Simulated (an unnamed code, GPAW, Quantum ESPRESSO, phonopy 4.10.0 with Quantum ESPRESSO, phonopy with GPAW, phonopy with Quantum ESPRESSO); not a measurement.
## LiHgI3 (Pm-3m): what a setting does to phonons from forces

Wanted: convergence of finite-displacement phonons of LiHgI3 (Pm-3m).

Main program and level: Quantum ESPRESSO 7.5; DFT LDA, scalar-relativistic, plane waves, JTH PAW pseudopotentials (first level).

The structure was built from a prototype and need not be the compound's stable phase.

## Step 1: Set-up

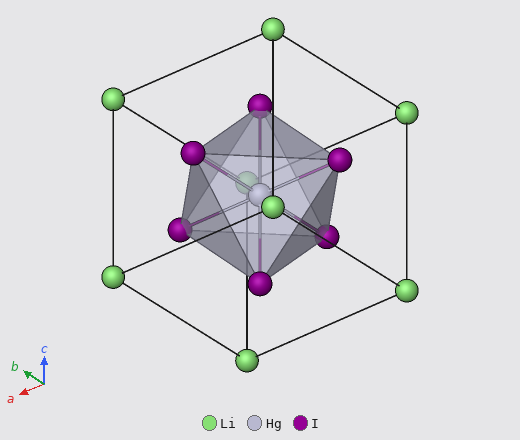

The cell as given, from a free direction (lithium green, mercury light grey, iodine purple). Some periodic images of atoms are drawn too.

Coordinates:

```cif
data_structure
_symmetry_space_group_name_H-M 'Pm-3m'
_symmetry_Int_Tables_number 221
_cell_length_a 6.3112
_cell_length_b 6.3112
_cell_length_c 6.3112
_cell_angle_alpha 90.000
_cell_angle_beta 90.000
_cell_angle_gamma 90.000
_cell_volume 251.38
loop_
_atom_site_label
_atom_site_type_symbol
_atom_site_symmetry_multiplicity
_atom_site_Wyckoff_symbol
_atom_site_fract_x
_atom_site_fract_y
_atom_site_fract_z
_atom_site_occupancy
Li1 Li 1 a 0.00000 0.00000 0.00000 1
Hg1 Hg 1 b 0.50000 0.50000 0.50000 1
I1 I 3 c 0.50000 0.50000 0.00000 1
```

## Step 2: A first look

A cheap run with smearing and empty bands tells whether the crystal has a gap, which sets the smearing width and the k meshes later on.

This step: DFT LDA, scalar-relativistic, plane waves, PAW; PAW set soft_1 (unnamed code).

File input.yaml:

```yaml
crystal:
  lattice:
    - [6.3112, 0.0, 0.0]
    - [0.0, 6.3112, 0.0]
    - [0.0, 0.0, 6.3112]
  atoms:
    - { symbol: Li, position: [0.0, 0.0, 0.0] }
    - { symbol: Hg, position: [0.5, 0.5, 0.5] }
    - { symbol: I, position: [0.5, 0.5, 0.0] }
    - { symbol: I, position: [0.5, 0.0, 0.5] }
    - { symbol: I, position: [0.0, 0.5, 0.5] }
kpoints:
  mp_grid: { grid: [4, 4, 4] }
hamiltonian:
  xc: lda
  pseudopotentials: { kind: paw, paw: { folder: soft_1 }, xc_functional: pbe }
scf:
  occupations: { method: gaussian, width: 0.1 }
output:
  forces: true
  stress: true
  eigenvalues: true
```

On the command line:

```console
dft run input.yaml --threads 4 --pin off --max-ram 9216MiB --backend cpu --events-out ev --progress --plain --runs-dir out
```

Numbers of over 12 decimals in the logs are rounded to 6 here.

What it wrote:

```text
Engine: dft, aarch64-unknown-linux-gnu
Pseudopotentials: kind: paw
Pseudopotential: Li, paw, valence charge 3, recommended cutoff 420 eV (normal), soft_1/Li.paw
Pseudopotential: Hg, paw, valence charge 20, recommended cutoff 420 eV (normal), soft_1/Hg.paw
Pseudopotential: I, paw, valence charge 17, recommended cutoff 420 eV (normal), soft_1/I.paw
Functional definition: SPW92
  exchange = slater_x
  correlation = pw_c
Crystal: 5 atoms, lattice volume = 251.383 Å³
Basis set: ecut = 420 eV, 4945 PW (Γ)
Bands: 45, of which v1, the nominal top of the filled ones, is band 37 counted from 1 (36 counted from 0)
Symmetry: 48 space group operations
Space group: Pm-3m (ITA 221), of the structure as read, at distance tolerance 6.3e-5 Å
k-points: 10 of 64
Non-local potential: Li, projectors of the file, l = 0: 3, l = 1: 2, l = 2: 1
Non-local potential: Hg, projectors of the file, l = 0: 3, l = 1: 2, l = 2: 2, l = 3: 1
[...]
--- Forces (eV/Å), atoms counted from 1 ---
  atom   1  Li    -0.00000000    -0.00000000     0.00000000
  atom   2  Hg     0.00000000    -0.00000000     0.00000000
  atom   3  I      0.00000000     0.00000000     0.00000000
  atom   4  I      0.00000000    -0.00000000    -0.00000000
  atom   5  I      0.00000000     0.00000000    -0.00000000
  max |Σ_I F_I| component: 3.02e-28 eV/Å
--- Stress (GPa, compression-positive) ---
       -3.456015      -0.000000       0.000000
        0.000000      -3.456015      -0.000000
        0.000000      -0.000000      -3.456015
  P = ⅓ Tr σ = -3.4560 GPa (-34.560 kbar)
--- Band table (eV; the first three rows and the last of 10) ---
  k-point 0: bands = [... 33 lower, 1.2646, 1.2646, 1.3889, 1.3889, 1.3889, 4.1928, 7.5718, 7.5718, ... 2 higher]
  k-point 1: bands = [... 33 lower, 1.1947, 1.2038, 1.3566, 1.3566, 2.0415, 4.6135, 6.6267, 7.2549, ... 2 higher]
  k-point 2: bands = [... 33 lower, 1.0847, 1.1458, 1.3536, 1.3536, 3.2136, 5.2673, 5.8142, 7.0534, ... 2 higher]
  k-point 9: bands = [... 33 lower, 1.7950, 1.7950, 1.8766, 1.8766, 4.6495, 4.9793, 5.9503, 5.9503, ... 2 higher]
[key lines of the parts left out:]
SCF converged after 8 iterations
Free energy (F): -35794.197023 eV
Fermi energy:    1.951175 eV
```

Elapsed: 1.9 s, on 4 threads of Arm Neoverse V2, shared host; peak memory 0.57 GiB; 6.6 s of CPU time.

Worked out from the results:

| Quantity | Value |
| --- | --- |
| pressure | -3.456 GPa |
| volume per atom | 50.28 Å³ |
| gap on the k-mesh | 0 eV |

No gap opens on this mesh, so smearing is kept; the start stands at -3.5 GPa.

## Step 3: The level's own cell, Quantum ESPRESSO LDA

A level has its own equilibrium cell, which is sought here; levels that aren't relaxed below take the first one's cell. Plane waves with JTH PAW potentials: the basis doesn't move with the atoms and converges with the cutoff.

This step: DFT LDA, scalar-relativistic, plane waves, JTH PAW pseudopotentials (Quantum ESPRESSO 7.5).

File relax.py:

```python
import os
import numpy as np
from ase.io import read, write
from ase.calculators.espresso import Espresso, EspressoProfile
from ase.constraints import FixSymmetry
from ase.optimize import BFGS
from ase.filters import FrechetCellFilter

def calculator(label):
    return Espresso(profile=EspressoProfile(command='mpirun -n 4 pw.x -nk 4', pseudo_dir=os.path.abspath('pseudo')), directory=label,
                    pseudopotentials={'Li': 'Li.upf', 'Hg': 'Hg.upf', 'I': 'I.upf'}, kpts=(6, 6, 6),
                    input_data=dict(ecutwfc=68.0, ecutrho=340.0, occupations='smearing', smearing='fd', degauss=0.00735, conv_thr=1e-10,
                                    mixing_beta=0.7, electron_maxstep=200, tprnfor=True, tstress=True))

atoms = read('POSCAR')
atoms.set_constraint(FixSymmetry(atoms, symprec=1e-3))
atoms.calc = calculator('relax')
opt = BFGS(FrechetCellFilter(atoms), trajectory='relax.traj')
if not opt.run(fmax=0.002, steps=80):
    raise RuntimeError('relaxation not converged')
print('cell', atoms.cell.cellpar().round(4), 'volume per atom', round(atoms.get_volume() / len(atoms), 4))
```

File POSCAR:

```
Li Hg I 
 1.0000000000000000
     6.3112000000000004    0.0000000000000000    0.0000000000000000
     0.0000000000000000    6.3112000000000004    0.0000000000000000
     0.0000000000000000    0.0000000000000000    6.3112000000000004
 Li  Hg  I  
   1   1   3
Direct
  0.0000000000000000  0.0000000000000000  0.0000000000000000
  0.4999999999999999  0.4999999999999999  0.4999999999999999
  0.4999999999999999  0.4999999999999999  0.0000000000000000
  0.4999999999999999  0.0000000000000000  0.4999999999999999
  0.0000000000000000  0.4999999999999999  0.4999999999999999
```

On the command line:

```console
python relax.py
```

What it wrote:

```text
[clock times left out]
Step          Energy          fmax
BFGS:    0   -25854.037928        1.067077
BFGS:    1   -25854.086235        1.046292
BFGS:    2   -25854.612442        0.677180
BFGS:    3   -25854.854440        0.088191
BFGS:    4   -25854.857374        0.023078
BFGS:    5   -25854.857589        0.000568
cell [ 5.7807  5.7807  5.7807 90.     90.     90.    ] volume per atom 38.6347
```

The steps of the relaxation:

| step | energy less that of the first step (eV) | volume (Å³) |
| --- | --- | --- |
| 1 | 0.0000 | 251.38 |
| 2 | -0.0483 | 249.09 |
| 3 | -0.5745 | 220.93 |
| 4 | -0.8165 | 195.94 |
| 5 | -0.8194 | 192.46 |
| 6 | -0.8197 | 193.17 |

| conventional cell, symmetrised | before | after | change |
| --- | --- | --- | --- |
| a (Å) | 6.311 | 5.781 | -8.4 % |
| b (Å) | 6.311 | 5.781 | -8.4 % |
| c (Å) | 6.311 | 5.781 | -8.4 % |
| volume (Å³/atom) | 50.28 | 38.63 | -23.2 % |

The relaxed structure:

```
Li Hg I
1.0
     5.78073    0.00000    0.00000
     0.00000    5.78073    0.00000
     0.00000    0.00000    5.78073
Li Hg I
1 1 3
Direct
  0.00000 0.00000 0.00000
  0.50000 0.50000 0.50000
  0.50000 0.50000 0.00000
  0.50000 0.00000 0.50000
  0.00000 0.50000 0.50000
```

Numbers from this step:

- volume per atom: 38.63 Å³

The cutoff is raised for this step, since the stress converges more slowly than the forces and a low one would shrink the cell.

## Step 4: Forces on displaced atoms, Quantum ESPRESSO LDA (own cell)

At the zone centre all cells move alike, so single atoms of the unit cell are moved, by 0.02 Å along the few directions that symmetry leaves unlike. A plane-wave run of another program serves as the yardstick of the series.

File forces.py:

```python
import os
import numpy as np
from ase.io import read, write
from ase.calculators.espresso import Espresso, EspressoProfile
from glob import glob

def calculator(label):
    return Espresso(profile=EspressoProfile(command='mpirun -n 4 pw.x -nk 4', pseudo_dir=os.path.abspath('pseudo')), directory=label,
                    pseudopotentials={'Li': 'Li.upf', 'Hg': 'Hg.upf', 'I': 'I.upf'}, kpts=(6, 6, 6),
                    input_data=dict(ecutwfc=50.0, ecutrho=250.0, occupations='smearing', smearing='fd', degauss=0.00735, conv_thr=1e-10,
                                    mixing_beta=0.7, electron_maxstep=200, tprnfor=True, tstress=False))

forces = []
for name in sorted(glob('POSCAR-*')):
    atoms = read(name, format='vasp')
    atoms.calc = calculator(name.replace('POSCAR', 'disp'))
    forces.append(atoms.get_forces())
    print(name, 'energy', round(atoms.get_potential_energy(), 6), 'eV  largest force', round(float(abs(forces[-1]).max()), 5), 'eV/A', flush=True)
np.save('forces.npy', np.array(forces))
```

File POSCAR:

```
Li Hg I 
 1.0000000000000000
     5.7807297999999978    0.0000000000000000    0.0000000000000000
     0.0000000000000000    5.7807297999999978    0.0000000000000000
     0.0000000000000000    0.0000000000000000    5.7807297999999978
 Li  Hg  I  
   1   1   3
Direct
  0.0000000000000000  0.0000000000000000  0.0000000000000000
  0.5000000000000000  0.5000000000000000  0.5000000000000000
  0.5000000000000000  0.5000000000000000  0.0000000000000000
  0.5000000000000000  0.0000000000000000  0.5000000000000000
  0.0000000000000000  0.5000000000000000  0.5000000000000000
```

File displace.py:

```python
import phonopy
from phonopy.interface.calculator import read_crystal_structure, write_supercells_with_displacements

cell, info = read_crystal_structure('POSCAR', interface_mode='vasp')
ph = phonopy.Phonopy(cell, supercell_matrix=[1, 1, 1], primitive_matrix='P')
ph.generate_displacements(distance=0.02)
write_supercells_with_displacements('vasp', ph.supercell, ph.supercells_with_displacements)
ph.save('phonopy_disp.yaml')
print(len(ph.supercells_with_displacements), 'displaced supercells of', len(ph.supercell), 'atoms')
```

On the command line:

```console
python displace.py
python forces.py
```

What it wrote:

```text
POSCAR-001 energy -25854.852007 eV  largest force 0.01351 eV/A
POSCAR-002 energy -25854.851091 eV  largest force 0.0959 eV/A
POSCAR-003 energy -25854.851198 eV  largest force 0.09638 eV/A
```

The largest force components lie between 0.014 and 0.096 eV/Å. The forces are taken at 50 Ry, well under the cutoff of the relaxation, so they carry a larger basis error.

## Step 5: Force constants by phonopy, Quantum ESPRESSO LDA (own cell)

Forces over shifts give the constants, symmetry fills in the rest, and the drift of the forces is removed so that the acoustic modes vanish at Γ.

File phonons.py:

```python
import numpy as np
import phonopy

ph = phonopy.load('phonopy_disp.yaml', produce_fc=False, is_nac=False)
f = np.load('forces.npy')
ph.forces = f - f.mean(axis=1, keepdims=True)
ph.produce_force_constants()
ph.symmetrize_force_constants()
ph.run_qpoints([[0, 0, 0]])
print('THz', np.round(ph.qpoints.frequencies[0], 3))
ph.set_irreps([0, 0, 0], degeneracy_tolerance=0.05)
ph.show_irreps()
```

On the command line:

```console
python phonons.py
```

What it wrote:

```text
THz [-4.962 -4.962 -4.962 -0.715 -0.715 -0.715 -0.     0.     0.     1.049
  1.049  1.049  4.228  4.228  4.228]

-------------------------------
  Irreducible representations
-------------------------------
q-point: [0. 0. 0.]
Point group: m-3m
Point group at q-point: m-3m

Original rotation matrices:

     1         2         3         4         5         6
 --------  --------  --------  --------  --------  --------
  1  0  0  -1  0  0   0 -1  0   0  1  0  -1  0  0   1  0  0
  0  1  0   0 -1  0   1  0  0  -1  0  0   0 -1  0   0  1  0
  0  0  1   0  0 -1   0  0  1   0  0 -1   0  0  1   0  0 -1

     7         8         9        10        11        12
 --------  --------  --------  --------  --------  --------
  0  1  0   0 -1  0   1  0  0  -1  0  0   0 -1  0   0  1  0
 -1  0  0   1  0  0   0 -1  0   0  1  0  -1  0  0   1  0  0
  0  0  1   0  0 -1   0  0 -1   0  0  1   0  0 -1   0  0  1

    13        14        15        16        17        18
 --------  --------  --------  --------  --------  --------
 -1  0  0   1  0  0   0  1  0   0 -1  0   0  0  1   0  0 -1
  0  1  0   0 -1  0   1  0  0  -1  0  0   1  0  0  -1  0  0
  0  0 -1   0  0  1   0  0 -1   0  0  1   0  1  0   0 -1  0

    19        20        21        22        23        24
 --------  --------  --------  --------  --------  --------
  0  0  1   0  0 -1   0  0  1   0  0 -1   0  0  1   0  0 -1
  0 -1  0   0  1  0  -1  0  0   1  0  0   0  1  0   0 -1  0
  1  0  0  -1  0  0   0 -1  0   0  1  0  -1  0  0   1  0  0

    25        26        27        28        29        30
 --------  --------  --------  --------  --------  --------
  0  0 -1   0  0  1   0  0 -1   0  0  1   0  0 -1   0  0  1
  1  0  0  -1  0  0   0 -1  0   0  1  0  -1  0  0   1  0  0
  0 -1  0   0  1  0  -1  0  0   1  0  0   0  1  0   0 -1  0

    31        32        33        34        35        36
 --------  --------  --------  --------  --------  --------
  0  0 -1   0  0  1   0  1  0   0 -1  0   1  0  0  -1  0  0
[...]
37        38        39        40        41        42
 --------  --------  --------  --------  --------  --------
[...]
43        44        45        46        47        48
 --------  --------  --------  --------  --------  --------
[...]
Transformation matrix:

 1.000  0.000  0.000
 0.000  1.000  0.000
 0.000  0.000  1.000

Rotation matrices after transformation matrix:

     E         i        C4        S4       C4^2       sgh
 --------  --------  --------  --------  --------  --------
[...]
C4        S4       C4^2       sgh       C2        sgd
 --------  --------  --------  --------  --------  --------
[...]
C4^2       sgh       C2        sgd       C3        S6
 --------  --------  --------  --------  --------  --------
[...]
C2        sgd       C3        S6        C4        S4
 --------  --------  --------  --------  --------  --------
[...]
C3        S6        C2        sgd       C3        S6
 --------  --------  --------  --------  --------  --------
[...]
C4        S4        C3        S6        C4        S4
 --------  --------  --------  --------  --------  --------
[...]
0  1  0   0 -1  0   0  0  1   0  0 -1   0  0  1   0  0 -1
  1  0  0  -1  0  0   1  0  0  -1  0  0   0 -1  0   0  1  0

    C3        S6        C2        sgd       C3        S6
 --------  --------  --------  --------  --------  --------
  0 -1  0   0  1  0  -1  0  0   1  0  0   0 -1  0   0  1  0
  0  0  1   0  0 -1   0  0  1   0  0 -1   0  0 -1   0  0  1
 -1  0  0   1  0  0   0  1  0   0 -1  0   1  0  0  -1  0  0

    C2        sgd       C3        S6        C4        S4
 --------  --------  --------  --------  --------  --------
 -1  0  0   1  0  0   0  1  0   0 -1  0   1  0  0  -1  0  0
  0  0 -1   0  0  1   0  0 -1   0  0  1   0  0 -1   0  0  1
  0 -1  0   0  1  0  -1  0  0   1  0  0   0  1  0   0 -1  0

Character table:

  1 (  -4.962): T1u
    ( 3,   0.0) ( 3, 180.0) ( 1,   0.0) ( 1, 180.0) ( 1, 180.0) ( 1,   0.0)
    ( 1,   0.0) ( 1, 180.0) ( 1, 180.0) ( 1,   0.0) ( 1, 180.0) ( 1,   0.0)
    ( 1, 180.0) ( 1,   0.0) ( 1, 180.0) ( 1,   0.0) ( 0,   0.0) ( 0,   0.0)
    ( 1, 180.0) ( 1,   0.0) ( 0,   0.0) ( 0,   0.0) ( 1,   0.0) ( 1, 180.0)
    ( 0,   0.0) ( 0,   0.0) ( 1, 180.0) ( 1,   0.0) ( 0,   0.0) ( 0,   0.0)
    ( 1,   0.0) ( 1, 180.0) ( 0,   0.0) ( 0,   0.0) ( 1,   0.0) ( 1, 180.0)
    ( 0,   0.0) ( 0,   0.0) ( 1, 180.0) ( 1,   0.0) ( 0,   0.0) ( 0,   0.0)
    ( 1, 180.0) ( 1,   0.0) ( 0,   0.0) ( 0,   0.0) ( 1,   0.0) ( 1, 180.0)

  4 (  -0.715): T2u
    ( 3,   0.0) ( 3, 180.0) ( 1, 180.0) ( 1,   0.0) ( 1, 180.0) ( 1,   0.0)
    ( 1, 180.0) ( 1,   0.0) ( 1, 180.0) ( 1,   0.0) ( 1,   0.0) ( 1, 180.0)
    ( 1, 180.0) ( 1,   0.0) ( 1,   0.0) ( 1, 180.0) ( 0,   0.0) ( 0,   0.0)
    ( 1,   0.0) ( 1, 180.0) ( 0,   0.0) ( 0,   0.0) ( 1, 180.0) ( 1,   0.0)
    ( 0,   0.0) ( 0,   0.0) ( 1,   0.0) ( 1, 180.0) ( 0,   0.0) ( 0,   0.0)
    ( 1, 180.0) ( 1,   0.0) ( 0,   0.0) ( 0,   0.0) ( 1, 180.0) ( 1,   0.0)
    ( 0,   0.0) ( 0,   0.0) ( 1,   0.0) ( 1, 180.0) ( 0,   0.0) ( 0,   0.0)
    ( 1,   0.0) ( 1, 180.0) ( 0,   0.0) ( 0,   0.0) ( 1, 180.0) ( 1,   0.0)

  7 (  -0.000): T1u
[...]
10 (   1.049): T1u
[...]
13 (   4.228): T1u
    ( 3,   0.0) ( 3, 180.0) ( 1,   0.0) ( 1, 180.0) ( 1, 180.0) ( 1,   0.0)
    ( 1,   0.0) ( 1, 180.0) ( 1, 180.0) ( 1,   0.0) ( 1, 180.0) ( 1,   0.0)
    ( 1, 180.0) ( 1,   0.0) ( 1, 180.0) ( 1,   0.0) ( 0,   0.0) ( 0,   0.0)
    ( 1, 180.0) ( 1,   0.0) ( 0,   0.0) ( 0,   0.0) ( 1,   0.0) ( 1, 180.0)
    ( 0,   0.0) ( 0,   0.0) ( 1, 180.0) ( 1,   0.0) ( 0,   0.0) ( 0,   0.0)
    ( 1,   0.0) ( 1, 180.0) ( 0,   0.0) ( 0,   0.0) ( 1,   0.0) ( 1, 180.0)
    ( 0,   0.0) ( 0,   0.0) ( 1, 180.0) ( 1,   0.0) ( 0,   0.0) ( 0,   0.0)
    ( 1, 180.0) ( 1,   0.0) ( 0,   0.0) ( 0,   0.0) ( 1,   0.0) ( 1, 180.0)
```

Numbers from this step:

* highest optical zone-centre mode (no LO-TO term): 141.0 cm⁻¹
* lowest optical zone-centre mode: -165.5 cm⁻¹

No LO-TO term; unit eigenvectors of the mass-weighted matrix. Modes at Γ, with each element's share of the kinetic energy (negative means imaginary):

| mode | frequency (cm⁻¹) | symmetry | Li % | Hg % | I % |
| --- | --- | --- | --- | --- | --- |
| 1 | -165.5 | T1u | 97 | 0 | 3 |
| 2 | -165.5 | T1u | 97 | 0 | 3 |
| 3 | -165.5 | T1u | 97 | 0 | 3 |
| 4 | -23.8 | T2u | 0 | 0 | 100 |
| 5 | -23.8 | T2u | 0 | 0 | 100 |
| 6 | -23.8 | T2u | 0 | 0 | 100 |
| 7 | 0.0 | T1u | 1 | 34 | 65 |
| 8 | 0.0 | T1u | 1 | 34 | 65 |
| 9 | 0.0 | T1u | 1 | 34 | 65 |
| 10 | 35.0 | T1u | 2 | 42 | 56 |
| 11 | 35.0 | T1u | 2 | 42 | 56 |
| 12 | 35.0 | T1u | 2 | 42 | 56 |
| 13 | 141.0 | T1u | 0 | 24 | 76 |
| 14 | 141.0 | T1u | 0 | 24 | 76 |
| 15 | 141.0 | T1u | 0 | 24 | 76 |

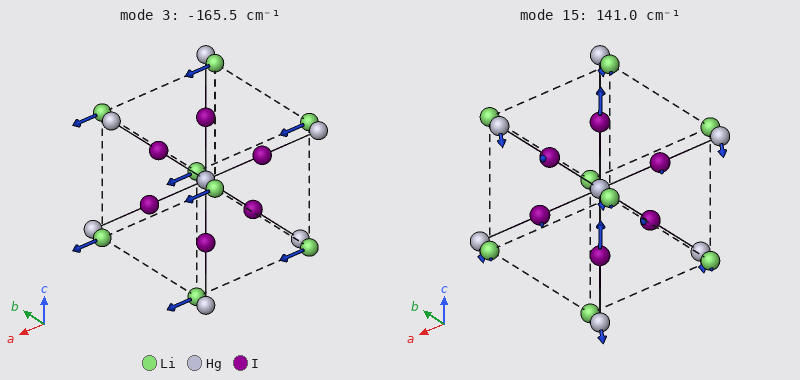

Displacement patterns of modes 3 and 15 at Γ; arrows are exaggerated. Some periodic images of atoms are drawn too.

The lowest optical mode at Γ is imaginary, 166i cm⁻¹.

## Step 6: Displaced cells, grid spacing 0.13 Å

On a coarse grid the energy ripples as an atom moves between points, which second derivatives magnify. Atomic orbitals (dzp) on a grid make a smaller and less complete basis than plane waves.

This step: DFT LDA, scalar-relativistic, numerical atomic orbitals (dzp), GPAW PAW setups (GPAW 26.7.0).

File forces.py:

```python
import os
import numpy as np
from ase.io import read, write
from gpaw import GPAW, FermiDirac
from glob import glob
from ase.parallel import parprint, world

def calculator(label):
    return GPAW(mode='lcao', basis='dzp', h=0.13, xc='LDA', kpts={'size': (6, 6, 6), 'gamma': True},
                occupations=FermiDirac(0.1), convergence={'density': 1e-7}, maxiter=200, txt=label + '.txt')

forces = []
for name in sorted(glob('POSCAR-*')):
    atoms = read(name, format='vasp')
    atoms.calc = calculator(name.replace('POSCAR', 'disp'))
    forces.append(atoms.get_forces())
    parprint(name, 'energy', round(atoms.get_potential_energy(), 6), 'eV  largest force', round(float(abs(forces[-1]).max()), 5), 'eV/A', flush=True)
if world.rank == 0:
    np.save('forces.npy', np.array(forces))
```

POSCAR is that of step 4.

displace.py is that of step 4.

On the command line:

```console
python displace.py
mpirun -n 4 gpaw python forces.py
```

What it wrote:

```text
POSCAR-001 energy -9.370525 eV  largest force 0.01338 eV/A
POSCAR-002 energy -9.369702 eV  largest force 0.10293 eV/A
POSCAR-003 energy -9.36968 eV  largest force 0.10481 eV/A
```

The largest force components lie between 0.013 and 0.10 eV/Å.

[end of part 1 of 3]

[Host names and launcher messages were left out of these logs when they were recorded.]

[Logs are printed without paths, hosts, clocks, repeated set-up lines and the standing remarks that a program may print on its own settings, such as how far it seeks lower states.]

[Hosts, paths, dates, database ids (printed as entryN), source tags and the programs' standing remarks are cut or masked in the printed files.]
